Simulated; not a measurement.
**C(111) slab, H on both faces: what relaxation changes, and what the functional changes**

Aim: a relaxed structure, and a measure of how much its gap and residual forces hang on the functional.

Calculated with an electronic-structure code; Kohn-Sham DFT, LDA, PAW, plane waves; other functionals as single points.

## (1) The structure

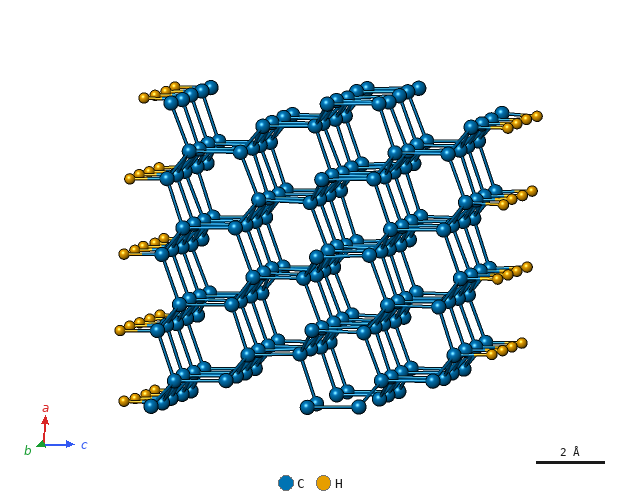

The starting structure, seen from the side, with the c axis across the page (carbon blue, hydrogen orange). Some periodic images of atoms are drawn too.

The cell holds 192 atoms: 160 C and 32 H. Its edges and angles: a = 10.089 Å, b = 10.089 Å, c = 22.932 Å, α = 90.0°, β = 90.0°, γ = 120.0°. Diamond-structure C (a = 3.567 A), (111) slab of 10 atomic planes, 4 x 4 surface cells, H on the broken bonds of both faces, 12 A of vacuum; displaced by a Gaussian of 0.02 A. Regions: slab, 160 atoms (160 C); hydrogen, 32 atoms (32 H). Vacuum lies along c.

## (2) Running it

The script builds the cell with ASE, from fixed seeds where it draws at random, so the run can be repeated from this text alone. The cell is 8.7 Å or more across in its periodic directions, and the Γ point alone is taken as a first sampling. That is coarse for a crystal this narrow. Occupations are fixed because a gap is expected. No cutoff is typed, so the potentials' recommended one is used (420 eV, 500 eV under r2SCAN). Relaxations have a force tolerance of 0.05 eV/Å and at most 102 steps, at fixed cell. Other functionals then run as single points, where residual forces hint at how far their own minimum lies, scaled by the stiffness.

Input file workflow.py:

```python
import time
import warnings
import numpy as np
from ase import Atoms
from ase.build import bulk, make_supercell, surface
from ase.neighborlist import neighbor_list
import dft as az

warnings.simplefilter("ignore", az.DeckWarning)
u = bulk('C', 'diamond', a=3.567)
u.positions += np.array([0.0877, 0.0877, 0.0877]) @ u.cell[:]; u.wrap(eps=1e-6)
full = surface(u, [1, 1, 1], 7, vacuum=5)
full.set_cell(full.cell.cellpar(), scale_atoms=True)  # standard orientation
full.set_tags(0)
full = make_supercell(full, [[4, 0, 0], [-4, 4, 0], [0, 0, 1]])
full.set_cell(full.cell.cellpar(), scale_atoms=True)  # standard orientation
z = full.positions[:, 2] - full.positions[:, 2].min()
keep = (z > 1.96) & (z < 10.91)
i, j, D = neighbor_list('ijD', full, 1.78)
miss = keep[i] & ~keep[j]
bond = {'C': 1.09}
caps = [full.positions[a] + d / np.linalg.norm(d) * bond[full[a].symbol] for a, d in zip(i[miss], D[miss])]
atoms = full[keep] + Atoms('H' * len(caps), caps)
atoms.set_tags([0] * keep.sum() + [1] * len(caps))
atoms.center(vacuum=6, axis=2); atoms.pbc = True
atoms.rattle(0.02, seed=90059)
atoms.wrap()
bond_cut = {('C', 'C'): 1.85, ('C', 'H'): 1.34}  # longest bond (A)
print("formula", atoms.get_chemical_formula(mode="reduce") if len(atoms) < 20 else atoms.get_chemical_formula())
print("cell (A, deg)", np.round(atoms.cell.cellpar(), 3))

def setup(atoms):
    return (
        az.Crystal.from_ase(atoms)
        .calculation()
        .functional("lda")
        .kpoints(1, 1, 1)
        .occupations("fixed")
    )

def relaxed(atoms):
    steps = []
    calc = setup(atoms).relax(force_tolerance=0.05, max_steps=102).forces()
    keep = lambda event: steps.append(event["data"]) if event["event"] == "relax_step" and event["data"].get("accepted", True) else None
    try:
        az.Session.from_yaml(calc.to_yaml()).plan(threads=4).execute(on_event=keep)
    except az.NonConvergedError as error:
        print("relaxation stopped at the step limit:", str(error).split(". ")[0])
    final = atoms.copy()
    if steps[-1].get("cell"):
        final.set_cell(steps[-1]["cell"]["cell_ang"])
    final.positions = steps[-1]["positions_ang"]
    print(f"{len(steps)} steps, energy change {steps[-1]['lagrangian_ev'] - steps[0]['lagrangian_ev']:+.3f} eV, largest force component {steps[-1]['allowed_force_max_ev_ang']:.3f} eV/A", flush=True)
    return final

def gap_of(report):
    e = np.concatenate(report["eigenvalues_ev"]); f = np.concatenate(report["occupations"])
    f = f / f.max()  # a half-filled level counts on both sides, so the gap is then zero
    return e[f > 0.3].max(), e[f < 0.7].min()

free = atoms.copy()
free.set_constraint()
before = setup(free).forces().band_table().run(threads=4).report
start = time.time()
final = relaxed(atoms)
final.set_constraint()
print(f"relaxation took {time.time() - start:.0f} s; cell now", final.cell.cellpar().round(3))
after = setup(final).forces().band_table().run(threads=4).report
print("              F (eV/atom)  largest force  gap (eV)")
for name, r in (("as built", before), ("relaxed", after)):
    homo, lumo = gap_of(r)
    print(f"{name:12s} {r['free_energy_ev'] / len(atoms):12.5f} {np.linalg.norm(r['forces_ev_ang'], axis=1).max():14.3f} {max(lumo - homo, 0):9.3f}")

def bonds(a):
    i, j, d = neighbor_list("ijd", a, bond_cut)
    pair = np.array(["-".join(sorted(p)) for p in zip(np.array(a.symbols)[i], np.array(a.symbols)[j])])
    return {str(p): (int((pair == p).sum() // 2), round(float(d[pair == p].mean()), 3), round(float(d[pair == p].std()), 3)) for p in sorted(set(pair))}

print("bonds as built (count, mean, spread):", bonds(atoms))
print("bonds relaxed:                       ", bonds(final))
print("other functionals on the relaxed geometry")
print("    functional  rms force (eV/A)  gap (eV)  time (s)")
for xc, vdw in [("pbe", "d4"), ("pbe", None), ("r2scan", None)]:
    start = time.time()
    try:
        r = setup(final).functional(xc, dispersion=vdw or 'none').forces().band_table().run(threads=4).report
    except az.DftError as error:
        print(xc, 'failed:', str(error)[:110])
        continue
    homo, lumo = gap_of(r)
    print(f"{xc + ('+' + vdw if vdw else ''):>14s} {np.sqrt(np.mean(np.square(r['forces_ev_ang']))):17.3f} {max(lumo - homo, 0):9.3f} {time.time() - start:9.1f}", flush=True)
```

Started as:

```
> python workflow.py
```

The program printed:

```text
formula C160H32
cell (A, deg) [ 10.089  10.089  22.932  90.     90.    120.   ]
4 steps, energy change -5.631 eV, largest force component 0.030 eV/A
relaxation took 35 s; cell now [ 10.089  10.089  22.932  90.     90.    120.   ]
              F (eV/atom)  largest force  gap (eV)
as built       -205.07399          4.969     2.668
relaxed        -205.10332          0.031     2.918
bonds as built (count, mean, spread): {'C-C': (304, 1.545, 0.027), 'C-H': (32, 1.096, 0.028)}
bonds relaxed:                        {'C-C': (304, 1.536, 0.005), 'C-H': (32, 1.115, 0.0)}
other functionals on the relaxed geometry
    functional  rms force (eV/A)  gap (eV)  time (s)
        pbe+d4             0.123     2.852      17.7
           pbe             0.140     2.852      15.3
        r2scan             0.181     3.272      38.8
```

It took 2.3 min on 4 threads of AMD EPYC 9R14 (Zen 4), shared host; peak memory 6.3 GiB.

## (3) Looking at the results

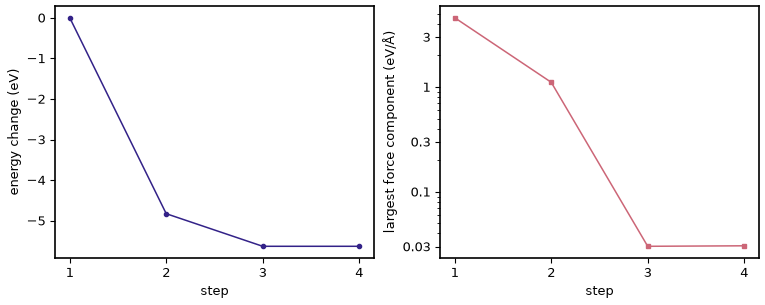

Energy and largest force along the relaxation.

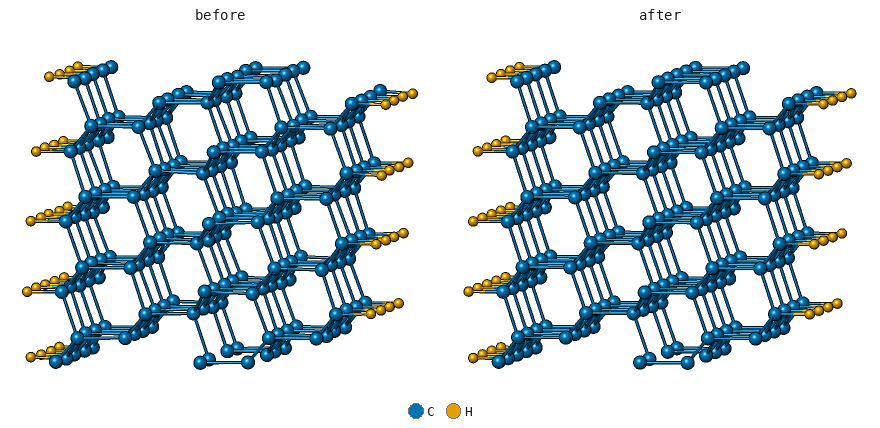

Before and after, at one scale.

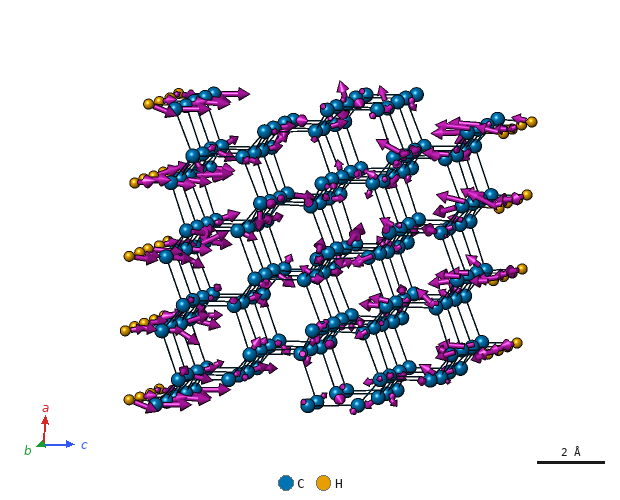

Displacements in the relaxation, exaggerated; the longest in the cell stands for 0.14 Å. Some periodic images of atoms are drawn too.

The atoms that moved most (Å):

| atom | dx | dy | dz | length |
| --- | --- | --- | --- | --- |
| C159 | -0.058 | -0.032 | -0.118 | 0.135 |
| C112 | 0.011 | -0.011 | 0.118 | 0.119 |
| C129 | 0.005 | 0.015 | -0.113 | 0.114 |
| C149 | 0.009 | -0.002 | -0.103 | 0.103 |
| H172 | 0.035 | 0.030 | -0.089 | 0.100 |
| H175 | -0.007 | -0.005 | 0.097 | 0.098 |
| C102 | 0.046 | -0.003 | 0.085 | 0.097 |
| C89 | 0.019 | 0.013 | -0.094 | 0.097 |

These labels count atoms from 1, where the script counts from 0.

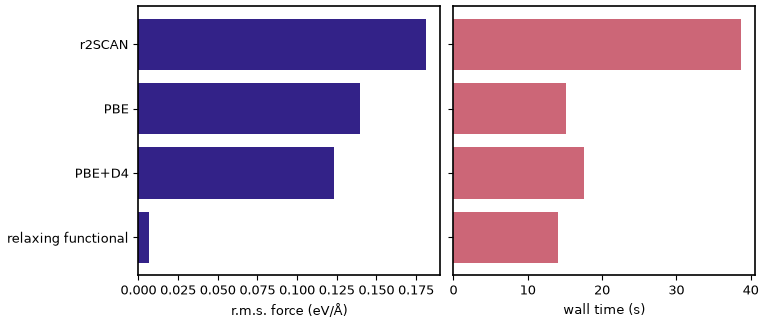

Residual force and time of each functional on the relaxed geometry.

## (4) Summary of results

* energy gained by relaxing: 29.3 meV/atom
* largest force: 5.0 → 0.031 eV/Å
* gap on the mesh: 2.67 → 2.92 eV
* residual force on the relaxed geometry: 0.12 eV/Å (PBE+D4) to 0.18 eV/Å (r2SCAN)
* gap under the other functionals: 2.85 eV (PBE) to 3.27 eV (r2SCAN)

Relaxing lowers the energy by 29.3 meV/atom over 4 accepted steps, the start counted, which includes undoing the random displacements of the start. Mean bond lengths within the typed cutoffs (spread in brackets): C-C 1.545 (0.027) → 1.536 (0.005) Å; C-H 1.096 (0.028) → 1.115 (0.000) Å. Relaxing widens the gap by 0.25 eV. On that geometry r2SCAN leaves the largest residual forces, 0.18 eV/Å r.m.s. against 0.0065 for the functional that relaxed it. The other functionals move the gap by up to 0.35 eV, against 0.25 eV for the relaxation. Part of the relaxation's effect on the gap and on the spread of bonds only undoes the random displacements. Unless the band edges fold onto the sampled k-points, the gap at this level is narrower than the printed one, by up to an eV in wide bands, and a small gap may close. Local and semilocal functionals put gaps too low. The library's default PAW files were made with PBE and serve all functionals here, which enters the differences, as does r2SCAN's higher cutoff. In a slab, wire or cluster the gap can be set by surface or vacuum states and not by the bulk bands. The k-sampling is coarse for a crystal this narrow and wasn't tested: gaps can be off by tenths of an eV or more and small forces by their own size; differences on the same mesh are the more reliable part, a hybrid's apart.

[Logs are printed without paths, hosts, clocks, repeated set-up lines and the standing remarks that a program may print on its own settings, such as how far it seeks lower states.]

[Hosts, paths, dates, database ids (printed as entryN), source tags and the programs' standing remarks are cut or masked in the printed files.]

[Scripts of this kind were picked in part by their result: those with far moves, changed bonds, near-zero gaps or large misses at database cells are mostly left out.]
